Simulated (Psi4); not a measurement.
**CsF (SMILES [F][Cs]): r2SCAN/def2-TZVP (core potential, sweep point 6)**

What is the vertical ionisation energy of CsF at r2SCAN/def2-TZVP (core potential, sweep point 6)? 

The calculation is run with Psi4 1.11.

4 further runs of the same task are left out: 4 set aside as unsound or not needed.

## (1) The molecule

CsF: 2 atoms, total charge 0, spin state singlet. SMILES: `[F][Cs]`. The bond length is the measured one.

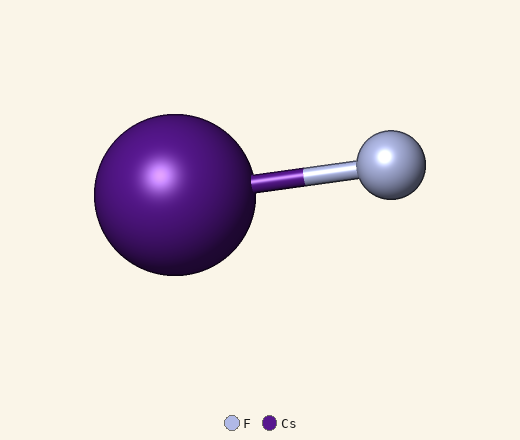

Viewed from a chosen angle; fluorine light blue, caesium purple.

## (2) The energy at r2SCAN/def2-TZVP (core potential, sweep point 6)

job.py

```python
import psi4

psi4.set_memory(1600000000)
psi4.set_num_threads(1)
psi4.core.set_output_file('output.dat', False)

molecule = psi4.geometry("""
0 1
F      0.000000     0.000000     0.000000
Cs     0.000000     0.000000     2.345351
symmetry c1
""")

psi4.set_options(dict(basis='def2-TZVP', puream=True, scf_type='pk', dft_radial_points=99, dft_spherical_points=590))

e_tot = psi4.energy("R2SCAN")
print(f'R2SCAN energy: {e_tot:.10f} Eh')
```

Launch:

```
$ python job.py
```

output.dat:

```text
[...]
    !!!  WARNING: ECP capability is in beta. Please check occupations closely.  !!!
[...]
  Running in c1 symmetry.
[...]
  Nuclear repulsion =   18.275880268782796
[...]
  Multiplicity = 1
[...]
  Nalpha       = 9
  Nbeta        = 9
[...]
    Number of basis functions: 60
[...]
   @RKS iter   1:  -119.88611099249093   -5.24025e-01   1.15089e-02 ADIIS/DIIS
[...]
   @RKS iter   9:  -120.06454826881111   -1.49980e-09   3.41503e-07 DIIS
[...]
    Orbital Energies [Eh]
    ---------------------
    Doubly Occupied:
       1A    -24.274879     2A     -0.992294     3A     -0.907854
       4A     -0.482998     5A     -0.482998     6A     -0.467211
       7A     -0.192913     8A     -0.192913     9A     -0.183693
[...]
  @RKS Final Energy:  -120.06454826881111
   => Energetics <=
    Nuclear Repulsion Energy =             18.2758802687827959
    One-Electron Energy =                -211.4365730459744839
    Two-Electron Energy =                  86.8380872439517475
    DFT Exchange-Correlation Energy =     -13.7419427355711701
    Empirical Dispersion Energy =           0.0000000000000000
    VV10 Nonlocal Energy =                  0.0000000000000000
    Total Energy =                       -120.0645482688111088
[...]
 Multipole Moments:
 ------------------------------------------------------------------------------------
     Multipole            Electronic (a.u.)      Nuclear  (a.u.)        Total (a.u.)
 ------------------------------------------------------------------------------------
 L = 1.  Multiply by 2.5417464519 to convert [e a0] to [Debye]
 Dipole X            :         -0.0000000            0.0000000           -0.0000000
 Dipole Y            :         -0.0000000            0.0000000           -0.0000000
 Dipole Z            :         32.8731350          -29.9110066            2.9621284
 Magnitude           :                                                    2.9621284
[...]
```

Standard output:

```text
R2SCAN energy: -120.0645482688 Eh
```

It took 7.8 s on 1 thread of Intel Xeon Platinum 8488C (Sapphire Rapids), shared host; peak memory 0.63 GiB.

## (3) The doublet cation

run.py

```python
import psi4

psi4.set_memory(1600000000)
psi4.set_num_threads(1)
psi4.core.set_output_file('output.dat', False)

geom = psi4.geometry("""
1 2
F      0.000000     0.000000     0.000000
Cs     0.000000     0.000000     2.345351
units angstrom
symmetry c1
""")

options = {'basis': 'def2-TZVP', 'reference': 'uks', 'puream': True, 'scf_type': 'pk', 'dft_radial_points': 99, 'dft_spherical_points': 590, 'maxiter': 150}
psi4.set_options(options)

e_tot, wfn = psi4.energy("r2scan", return_wfn=True)
print(f'r2scan energy: {e_tot:.10f} Eh')
```

Launch:

```
$ python run.py
```

output.dat:

```text
[...]
    !!!  WARNING: ECP capability is in beta. Please check occupations closely.  !!!
[...]
  Running in c1 symmetry.
[...]
  Nuclear repulsion =   18.275880268782796
[...]
  Multiplicity = 2
[...]
  Nalpha       = 9
  Nbeta        = 8
[...]
    Number of basis functions: 60
[...]
   @UKS iter   1:  -119.70721897776644   -3.45133e-01   3.29982e-03 ADIIS/DIIS
[...]
   @UKS iter   8:  -119.72372562367249   -6.91932e-09   2.46625e-07 DIIS
[...]
   @S^2 Observed:                7.529964461E-01
[...]
    Orbital Energies [Eh]
    ---------------------
    Alpha Occupied:
       1A    -24.779770     2A     -1.395703     3A     -1.230284
       4A     -0.777463     5A     -0.717784     6A     -0.717784
       7A     -0.651898     8A     -0.622817     9A     -0.622817
    Alpha Virtual:
      10A     -0.169409    11A     -0.132875    12A     -0.132874
      13A     -0.127879    14A     -0.127879    15A     -0.107248
      16A     -0.095994    17A     -0.095994    18A     -0.086956
      19A     -0.058302    20A     -0.043288    21A     -0.043288
      22A     -0.041903    23A     -0.041903    24A     -0.037547
      25A      0.135189    26A      0.135189    27A      0.149373
[...]
  @UKS Final Energy:  -119.72372562367249
   => Energetics <=
    Nuclear Repulsion Energy =             18.2758802687827959
    One-Electron Energy =                -205.1697298442840065
    Two-Electron Energy =                  80.5842672632707320
    DFT Exchange-Correlation Energy =     -13.4141433114420110
    Empirical Dispersion Energy =           0.0000000000000000
    VV10 Nonlocal Energy =                  0.0000000000000000
    Total Energy =                       -119.7237256236724932
[...]
 Multipole Moments:
 ------------------------------------------------------------------------------------
     Multipole            Electronic (a.u.)      Nuclear  (a.u.)        Total (a.u.)
 ------------------------------------------------------------------------------------
 L = 1.  Multiply by 2.5417464519 to convert [e a0] to [Debye]
 Dipole X            :         -0.0000004            0.0000000           -0.0000004
 Dipole Y            :         -0.0000000            0.0000000           -0.0000000
 Dipole Z            :         30.5998298          -29.9110066            0.6888233
 Magnitude           :                                                    0.6888233
[...]
```

Standard output:

```text
r2scan energy: -119.7237256237 Eh
```

Run time: 9.3 s. Hardware: 1 thread of Intel Xeon Platinum 8488C (Sapphire Rapids), shared host; peak memory 0.62 GiB.

## (4) What came out

Level: r2SCAN/def2-TZVP (core potential, sweep point 6).

| quantity | value |
| --- | --- |
| singlet CsF: total energy | -120.06455 Eh |
| singlet CsF: dipole moment | 7.53 D |
| singlet CsF: HOMO energy | -5.00 eV |
| singlet CsF: LUMO energy | -0.65 eV |
| singlet CsF: HOMO–LUMO gap | 4.35 eV |
| doublet cation: total energy | -119.72373 Eh |
| doublet cation: HOMO energy (highest over α and β) | -16.21 eV |
| doublet cation: LUMO energy (lowest over α and β) | -13.49 eV |
| doublet cation: ⟨S²⟩ | 0.753 |
| vertical ionisation energy (to the doublet cation) | 9.274 eV |

In words: Removing an electron at fixed nuclei costs 9.27 eV (214 kcal/mol). The negative HOMO energy of the first species, 5.00 eV, lies 4.28 eV below that difference.
